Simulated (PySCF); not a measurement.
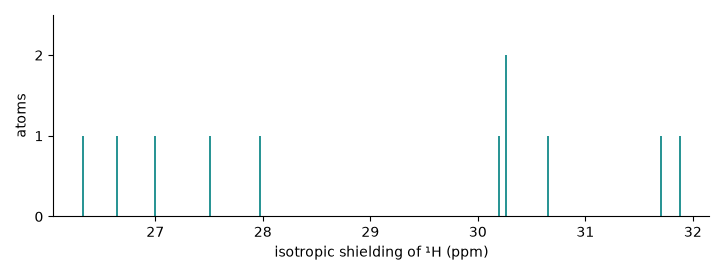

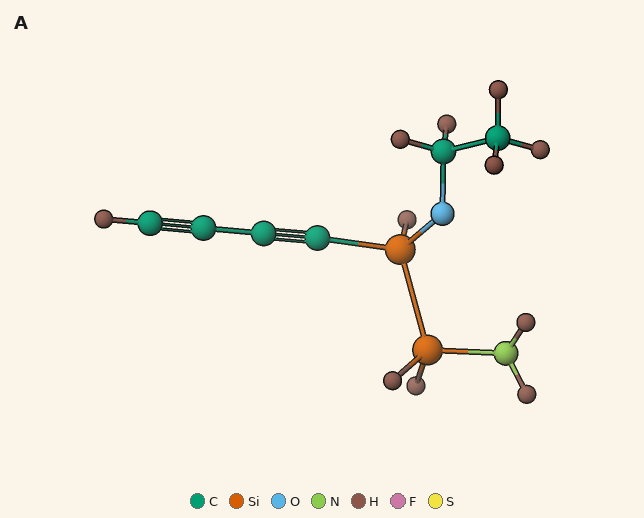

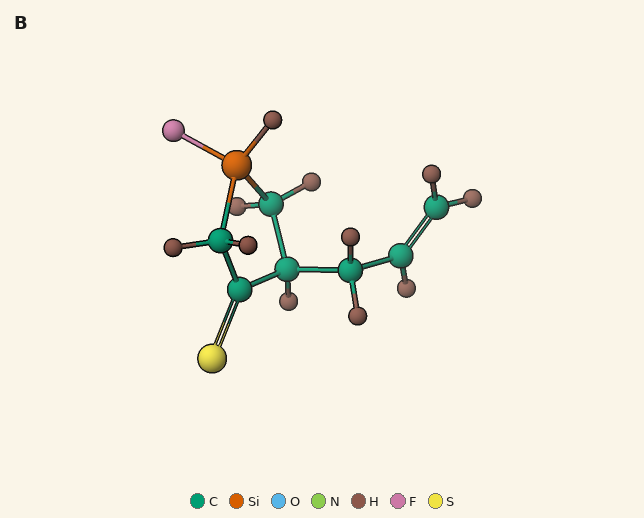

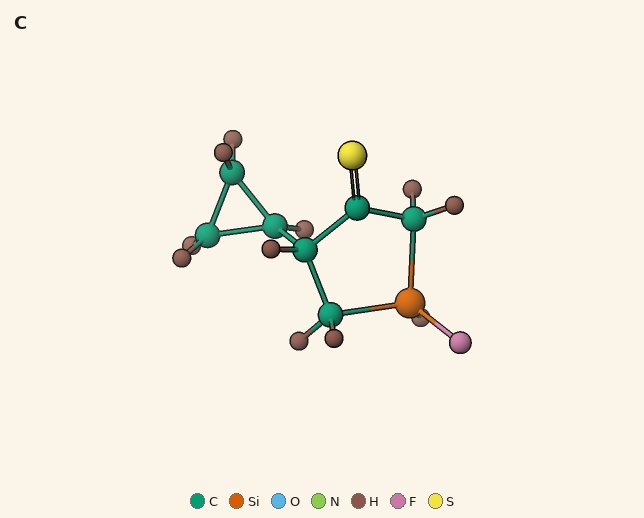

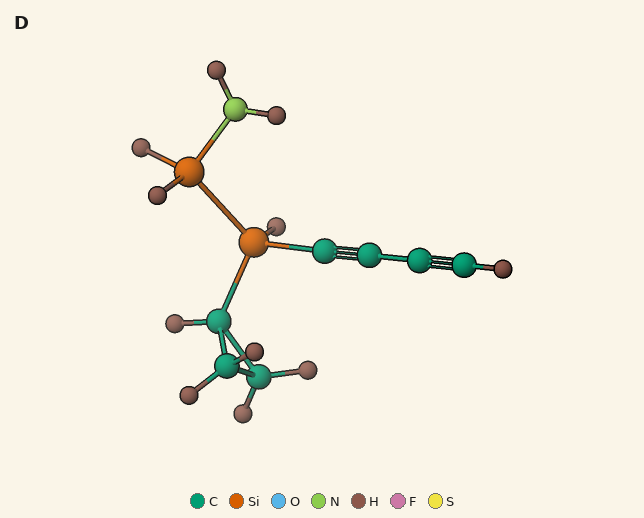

The sticks are computed shieldings of one of the molecules, for one fixed geometry (GFN2-xTB) with near-equal lines merged to their mean. Low shielding means a high chemical shift. Method: GIAO PBE0/pcSseg-1 NMR shielding, non-relativistic, gas phase (PySCF 2.14.0).

Which molecule gives this pattern?

Answer. A, `C#CC#C[Si@@H](OCC)[SiH2]N`. Its 11 H atoms give lines at 26.33, 26.64, 26.99, 27.51, 27.97, 30.20, 30.26 (2 atoms), 30.65, 31.70, 31.88 ppm.

The geometry is semi-empirical. Around Si such bond lengths and angles can be off by a tenth of an ångström or more and by several degrees, and values that hang on the shape move with them.

Cost: 4 timed runs behind this (PBE0/pcSseg-1 NMR shielding; inputs of 21 atoms) took 1.7 to 2.4 min of wall time each, on one thread of Arm Neoverse N1. The hosts were shared with other jobs.
